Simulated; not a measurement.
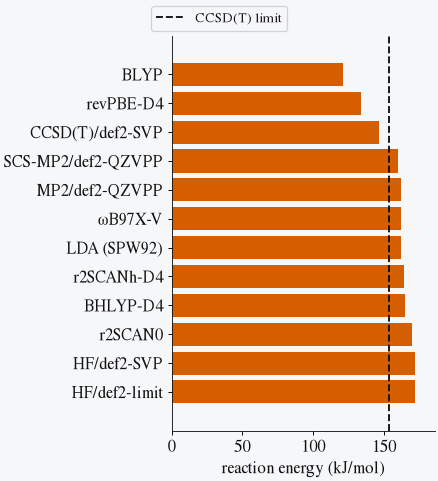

Electronic reaction energy of SiNH₄F (N[SiH2]F) → H₂ ([H][H]) + SiNH₂F (N[Si]F) [singlet] (SMILES in brackets) at several levels (functionals in def2-TZVPP unless a basis is named), isolated molecules at PBE0-D4 triple-zeta geometries, minima by their frequencies, no zero-point or thermal terms. The line is frozen-core CCSD(T) at the basis limit (MP2 extrapolated from triple and quadruple zeta, plus CCSD(T) less MP2 in a smaller set). No dispersion term is added to BLYP and r2SCAN0. The distance of CCSD(T)/def2-SVP, SCS-MP2/def2-QZVPP, MP2/def2-QZVPP and HF/def2-SVP to the limit includes basis error.

Question: What do zero-point energy and temperature add?

Answer: Zero-point change −19.6 kJ/mol; at 298.15 K and 1 bar the CCSD(T) limit plus thermal terms gives an enthalpy of reaction of 141.1 and a free energy of 105.6 kJ/mol (harmonic PBE0-D4 modes, ideal gas).

Question: Which level comes closest to the line (CCSD(T) limit), and which misses most?

Answer: Closest SCS-MP2/def2-QZVPP (160.2 kJ/mol), against 153.8 kJ/mol; farthest BLYP (120.9 kJ/mol).
